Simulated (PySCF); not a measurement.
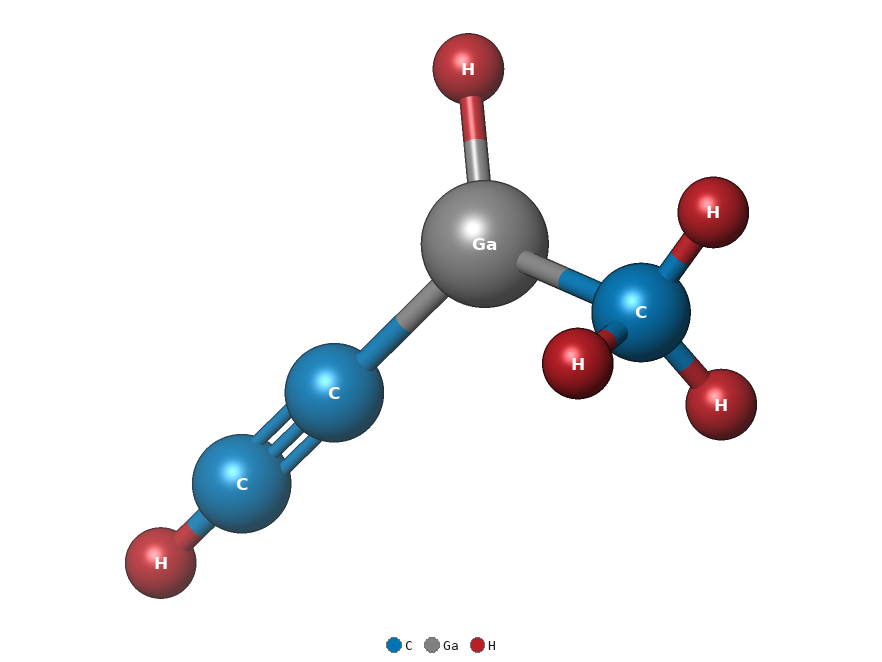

Computed geometry: GFN2-xTB optimisation. No frequency run is at hand to confirm it as a minimum. Properties computed with PBE0/def2-SVPD, gas phase (PySCF 2.14.0). Excitations: vertical, linear response.

Give the brightest of the 6 lowest singlets at this level.

Answer. 6.98 eV.

What is the mean static polarisability?

Answer. 64.2 bohr³.

Give the dipole moment at this level.

Answer. 0.83 D.

Estimate the LUMO energy (Kohn–Sham orbital).

Answer. −1.66 eV.

The geometry is semi-empirical. Around Ga such bond lengths and angles can be off by a tenth of an ångström or more and by several degrees, and values that hang on the shape move with them.

The TDDFT PBE0/def2-SVPD run behind this (9 atoms in its input) took 6.2 s of wall time on one thread of AMD EPYC 9R14, with a peak memory of 0.58 GiB. The host was shared, so the time is rough.
